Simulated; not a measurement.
Single-point calculation of LuPt₃ (part 1 of 2)

The run: single-point calculation of LuPt₃ (Pm-3m, 4 atoms in the cell). Method and program: DFT PBEsol, spin-orbit coupling, plane waves, PAW.

It belongs to a series of runs on one base structure; here: volume × 0.96, atoms carried along.

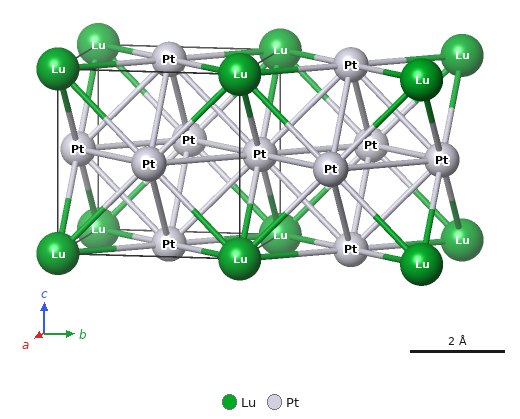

Fig. 1: The input geometry (ball-and-stick view of the cell of the calculation, repeated 1 × 2 × 1, seen slightly off an axis). Near neighbours in the crystal (not all of them lie inside the picture): Lu has 12 Pt at 2.81 Å; Pt has 4 Lu at 2.81 Å and 8 Pt at 2.81 Å.

Input file:
```yaml
crystal:
  lattice:
    - [3.9725750647, 0.0, 0.0]
    - [0.0, 3.9725750647, 0.0]
    - [0.0, 0.0, 3.9725750647]
  atoms:
    - { symbol: Lu, position: [0.0, 0.0, 0.0] }
    - { symbol: Pt, position: [0.0, 0.5, 0.5] }
    - { symbol: Pt, position: [0.5, 0.5, 0.0] }
    - { symbol: Pt, position: [0.5, 0.0, 0.5] }
basis:
  ecutwfc: 420
  ecutrho_ratio: 4
kpoints:
  mp_grid: { grid: [6, 6, 6] }
hamiltonian:
  xc: pbesol
scf:
  occupations: { method: gaussian, width: 0.05 }
output:
  forces: true
  stress: true
  eigenvalues: true
  populations: true
  hubbard: { sites: [{ species: Lu, l: f }] }
  topological_invariants: true
magnetization:
  noncollinear: true
  spin_orbit: true
```

Launched with:
```bash
dft run input.yaml --threads 8 --pin off --max-ram 15360MiB --backend cpu --events-out ev --progress --plain --runs-dir out
```

The program's output:
```
Lu: projections on atomic orbitals take those of the free atom [Kr 4d10] 4f14 5s2 5p6 5d1 6s2, of charge +0.00 (hamiltonian.pseudopotentials.projection_atoms); the dataset's partial waves leave at most 6.8e-7 of an orbital's norm unspanned inside its sphere
band count auto-derived: 120 (N_el = 79.0; filled up to band 79; 96 without output.topological_invariants, output.pair_interaction, output.eigenstates.de_dk, output.active_space.bands or, under a hybrid functional, output.transmission)
Engine: dft, x86_64-unknown-linux-gnu
Pseudopotentials: kind: paw_fr
Pseudopotential: Lu, paw_fr, valence charge 25, recommended cutoff 420 eV (normal), Lu.paw#standard-fr
Pseudopotential: Pt, paw_fr, valence charge 18, recommended cutoff 420 eV (normal), Pt.paw#standard-fr
Functional definition: PBEsol
  exchange = pbesol_x
  correlation = pbesol_c
non-collinear run that drives no moment, with spin-orbit: no starting moment large enough to seed its density (crystal.atoms[].spin), no starting occupations that ask for one, no magnetisation constraint and no magnetic field, so the semilocal B_xc is pinned to zero
Crystal: 4 atoms, lattice volume = 62.693 Å³
Basis set: ecut = 420 eV, 1237 PW (Γ), exchange–correlation on 54×54×54 points (8 copies of the dense FFT grid, shifted against one another)
Bands: 120, of which v1, the nominal top of the filled ones, is band 79 counted from 1 (78 counted from 0)
Symmetry: 48 space group operations + 48 with time reversal
Magnetic group: BNS 221.93 (UNI 1595), of the structure as read, at distance tolerance 4.0e-5 Å
k-points: 20 of 216
Projection manifold: j_resolved (fully-relativistic pseudo-atomic orbitals)
Non-local potential: Lu, projectors of the file, l = 0: 3, l = 1: 4, l = 2: 4, l = 3: 6
Non-local potential: Pt, projectors of the file, l = 0: 3, l = 1: 4, l = 2: 4, l = 3: 2
PAW form: soft (Blöchl's): semilocal exchange-correlation on the pseudo side does not see the compensation charge
PAW frozen core: Lu, regenerated for the run's functional, and the local potential with it (the file was generated under x = pbe(κ = 0.804, μ = 0.2195149727645171), c = pbe(β = 0.06672455060314922))
PAW frozen core: Pt, regenerated for the run's functional, and the local potential with it (the file was generated under x = pbe(κ = 0.804, μ = 0.2195149727645171), c = pbe(β = 0.06672455060314922))
PAW one-centre angular grid: Lu, 590 points (default); XC on 64 Gauss nodes
PAW one-centre angular grid: Pt, 590 points (default); XC on 64 Gauss nodes
Initial density: superposition of atomic densities (chi_scale 0.1, normalization cell, long waves kept (reshape's long-wave potential 0.00 eV rms))
Initial wavefunctions: pseudopotential atomic-orbital guess
Functional: x = pbesol(κ = 0.804, μ = 0.12345679012345678), c = pbesol(β = 0.046)
SCF iter   1: F=—  HF=-51900.859411 eV  |F-HF|=—  |Δ(HF+E_count)|=         —  Δρ=2.75e-1  dr2=9.48e1  dr2_m=0.00e0 (ungated)  ethr=3.10e-3  |M|=0.00e0 ∫|m|=0.00e0 μB  |m|>n=0.0e0 m-floor=0.0e0 τ_xc=0.0e0  β_m=0.30  ⟨swp⟩=7.0  Hψ=6254  notcnv=0  defer=326
preconditioner: auto → Kerker (q_TF=auto, 2.835 Å⁻¹)  [metal: Δε(μ)=0.032 eV  Ē_g=17.787 eV  σ=0.050 eV  W_gap=0.32  n_scr=26 (ndim 8)  ℏωp=33.5 eV  f_vac=0.000  D(μ)=1.89/eV (n_scr^D=18)]
spin=Noncollinear: Kerker preconditioning applied to the charge; magnetization (m_x, m_y, m_z) channels mix plain (no charge-response kernel on spin).
SCF iter   2: F=—  HF=-51889.351784 eV  |F-HF|=—  |Δ(HF+E_count)|=    1.15e1  Δρ=1.21e-1  dr2=1.82e1  dr2_m=0.00e0 (ungated)  ethr=3.10e-3  |M|=0.00e0 ∫|m|=0.00e0 μB  |m|>n=0.0e0 m-floor=0.0e0 τ_xc=0.0e0  β_m=0.40  ⟨swp⟩=3.8  Hψ=2514  notcnv=0  defer=658
SCF iter   3: F=—  HF=-51885.936488 eV  |F-HF|=—  |Δ(HF+E_count)|=    3.42e0  Δρ=4.13e-2  dr2=2.09e0  dr2_m=0.00e0 (ungated)  ethr=3.10e-3  |M|=0.00e0 ∫|m|=0.00e0 μB  |m|>n=0.0e0 m-floor=0.0e0 τ_xc=0.0e0  β_m=0.37  ⟨swp⟩=3.0  Hψ=1981  notcnv=0  defer=680
SCF iter   4: F=—  HF=-51885.616438 eV  |F-HF|=—  |Δ(HF+E_count)|=   3.20e-1  Δρ=2.25e-2  dr2=5.77e-1  dr2_m=0.00e0 (ungated)  ethr=2.64e-3  |M|=0.00e0 ∫|m|=0.00e0 μB  |m|>n=0.0e0 m-floor=0.0e0 τ_xc=0.0e0  β_m=0.69  ⟨swp⟩=2.6  Hψ=1753  notcnv=0  defer=682
SCF iter   5: F=—  HF=-51885.638708 eV  |F-HF|=—  |Δ(HF+E_count)|=   2.23e-2  Δρ=1.11e-2  dr2=1.01e-1  dr2_m=0.00e0 (ungated)  ethr=7.30e-4  |M|=0.00e0 ∫|m|=0.00e0 μB  |m|>n=0.0e0 m-floor=0.0e0 τ_xc=0.0e0  β_m=0.72  ⟨swp⟩=3.1  Hψ=2362  notcnv=0  defer=684
SCF iter   6: F=—  HF=-51885.604424 eV  |F-HF|=—  |Δ(HF+E_count)|=   3.43e-2  Δρ=3.97e-3  dr2=8.95e-3  dr2_m=0.00e0 (ungated)  ethr=1.28e-4  |M|=0.00e0 ∫|m|=0.00e0 μB  |m|>n=0.0e0 m-floor=0.0e0 τ_xc=0.0e0  β_m=0.86  ⟨swp⟩=2.4  Hψ=2182  notcnv=0  defer=684
SCF iter   7: F=—  HF=-51885.597615 eV  |F-HF|=—  |Δ(HF+E_count)|=   6.81e-3  Δρ=8.42e-4  dr2=1.03e-3  dr2_m=0.00e0 (ungated)  ethr=1.13e-5  |M|=0.00e0 ∫|m|=0.00e0 μB  |m|>n=0.0e0 m-floor=0.0e0 τ_xc=0.0e0  β_m=0.93  ⟨swp⟩=2.2  Hψ=1610  notcnv=0  defer=684
SCF iter   8: F=—  HF=-51885.597763 eV  |F-HF|=—  |Δ(HF+E_count)|=   1.48e-4  Δρ=3.74e-4  dr2=1.70e-4  dr2_m=0.00e0 (ungated)  ethr=1.31e-6  |M|=0.00e0 ∫|m|=0.00e0 μB  |m|>n=0.0e0 m-floor=0.0e0 τ_xc=0.0e0  β_m=0.96  ⟨swp⟩=2.6  Hψ=1589  notcnv=0  defer=684
SCF iter   9: F=—  HF=-51885.597693 eV  |F-HF|=—  |Δ(HF+E_count)|=   6.98e-5  Δρ=9.42e-5  dr2=9.83e-6  dr2_m=0.00e0 (ungated)  ethr=2.15e-7  |M|=0.00e0 ∫|m|=0.00e0 μB  |m|>n=0.0e0 m-floor=0.0e0 τ_xc=0.0e0  β_m=0.98  ⟨swp⟩=2.6  Hψ=1726  notcnv=0  defer=684
SCF iter  10: F=—  HF=-51885.597674 eV  |F-HF|=—  |Δ(HF+E_count)|=   1.89e-5  Δρ=1.82e-5  dr2=1.38e-7  dr2_m=0.00e0 (ungated)  ethr=1.24e-8  |M|=0.00e0 ∫|m|=0.00e0 μB  |m|>n=0.0e0 m-floor=0.0e0 τ_xc=0.0e0  β_m=0.99  ⟨swp⟩=2.5  Hψ=1697  notcnv=0  defer=684
SCF iter  11: F=-51885.597674 eV  HF=-51885.597674 eV  |F-HF|=3.17e-9  |Δ(HF+E_count)|=   1.00e-8  Δρ=4.29e-6  dr2=8.67e-9  dr2_m=0.00e0 (ungated)  ethr=1.27e-10  |M|=0.00e0 ∫|m|=0.00e0 μB  |m|>n=0.0e0 m-floor=0.0e0 τ_xc=0.0e0  ⟨swp⟩=15.1  Hψ=9464  notcnv=0
Converged-ψ floor refinement (derivative, response, wavefunction or occupation consumer): ⟨swp⟩=6.7  Hψ=9480  notcnv=0
SCF 1 converged in 11 iterations: F = -51885.597674 eV  dr2 = 8.67e-9
  greatest PAW one-centre occupation: 1.000 electrons in one spin orbital (limit 2), on the Pt atom at site 3 (counted from 0), in its partial waves of l = 0
```

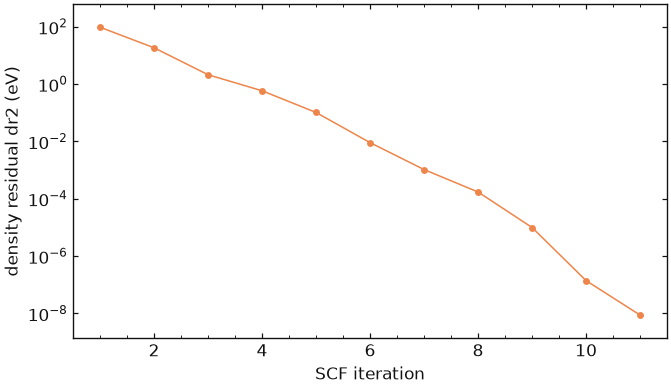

Fig. 2: Convergence of the self-consistent field: density residual dr2 against the SCF iteration. The residual falls at every step.

```
SCF converged after 11 iterations
Magnetization: |M| = 0.0000 μB,  M = (+0.0000, +0.0000, +0.0000) μB
Absolute magnetization: 0.0000 μB (∫|m|)
  site 0: m = (+0.0000, +0.0000, +0.0000) μB, |m| = 0.0000 μB  (R = 1.16 Å)
  site 1: m = (+0.0000, +0.0000, +0.0000) μB, |m| = 0.0000 μB  (R = 1.16 Å)
  site 2: m = (+0.0000, +0.0000, +0.0000) μB, |m| = 0.0000 μB  (R = 1.16 Å)
  site 3: m = (+0.0000, +0.0000, +0.0000) μB, |m| = 0.0000 μB  (R = 1.16 Å)
Free energy (F): -51885.597674 eV
Harris-Foulkes:  -51885.597674 eV  (|F-HF|=3.17e-9)
Internal energy: -51885.593085 eV  (E = F + TS)
E sigma→0 (E₀):  -51885.595379 eV
Entropy (-TS):   -0.004590 eV (-1.147 meV/atom)
Fermi energy:    23.085435 eV
--- Per-component energies (eV) ---
  E_band       = -157.171723
  E_kinetic    = 2347.373561
  E_local      = -9967.293302  (includes V_loc(G=0)·N_el)
  E_nonlocal   = 1152.718108
  E_hartree    = 3999.361716
  E_xc         = -1004.951026
  E_vxc        = -1174.825404  (∫ρ·V_xc dr)
  E_paw        = -35299.767376  (= ΣΔE_a)
  E_vpaw       = -513.860948  (= ΣTr[D̂ρ^β])
  E_aug_tail   = 0.000502  (compensation charges beyond the density's cutoff)
  E_ewald      = -13115.108892
  E_core_change = 2.073625  (= ΣΔE_core)
  E_smearing   = -0.004590  (= −TS)
  E_closure    = 0.000000  (closes the sum)
  Σ components = -51885.597674   (vs F -51885.597674, Δ=0.00e0)
--- Forces (eV/Å), atoms counted from 1 ---
  atom   1  Lu     0.00000000    -0.00000000     0.00000000
  atom   2  Pt    -0.00000000    -0.00000000     0.00000000
  atom   3  Pt    -0.00000000     0.00000000    -0.00000000
  atom   4  Pt     0.00000000     0.00000000     0.00000000
  max |Σ_I F_I| component: 2.62e-28 eV/Å
--- Stress (GPa, compression-positive) ---
        8.334127      -0.000000       0.000000
        0.000000       8.334127       0.000000
        0.000000       0.000000       8.334127
  P = ⅓ Tr σ = 8.3341 GPa (83.341 kbar)
--- Band table (eV; the first three rows and the last of 20) ---
  k-point 0: bands = ["-75.0814", "-75.0814", "-75.0535", "-75.0535", "-75.0535", "-75.0535", "-40.4596", "-40.4596", "-40.4596", "-40.4596", "-40.3710", "-40.3710", "-31.5318", "-31.5318", "-25.5894", "-25.5894", "-25.4996", "-25.4996", "-25.4996", "-25.4996", "-25.3842", "-25.3842", "-25.2437", "-25.2437", "-25.2437", "-25.2437", "-7.3443", "-7.3443", "-0.5671", "-0.5671", "-0.5671", "-0.5671", "13.7423", "13.7423", "16.6252", "16.6252", "16.6612", "16.6612", "16.6612", "16.6612", "17.0219", "17.0219", "17.1770", "17.1770", "17.1770", "17.1770", "18.8130", "18.8130", "18.8154", "18.8154", "18.8154", "18.8154", "19.8855", "19.8855", "19.8855", "19.8855", "20.3077", "20.3077", "20.3077", "20.3077", "20.3294", "20.3294", "20.3305", "20.3305", "20.6206", "20.6206", "22.1220", "22.1220", "22.1220", "22.1220", "23.0676", "23.0676", "23.1980", "23.1980", "23.7370", "23.7370", "23.7370", "23.7370", "25.4932", "25.4932", "25.4932", "25.4932", "25.9187", "25.9187", "27.7112", "27.7112", "27.7112", "27.7112", "30.6902", "30.6902", "30.6902", "30.6902", "30.9022", "30.9022", "33.5320", "33.5320", "33.5320", "33.5320", "34.5796", "34.5796", "34.5796", "34.5796", "34.5840", "34.5840", "35.5397", "35.5397", "35.8521", "35.8521", "37.2503", "37.2503", "37.2503", "37.2503", "37.4981", "37.4981", "42.2378", "42.2378", "42.7310", "42.7310", "42.7310", "42.7310"]
```

Cost: the PBEsol single point with spin-orbit coupling behind this (4 atoms in its input) took 3.2 s of wall time on 8 threads of AMD EPYC 9R45 (Zen 5), with a peak memory of 1.2 GiB. The host was shared, so the time is rough. The program was a development build.
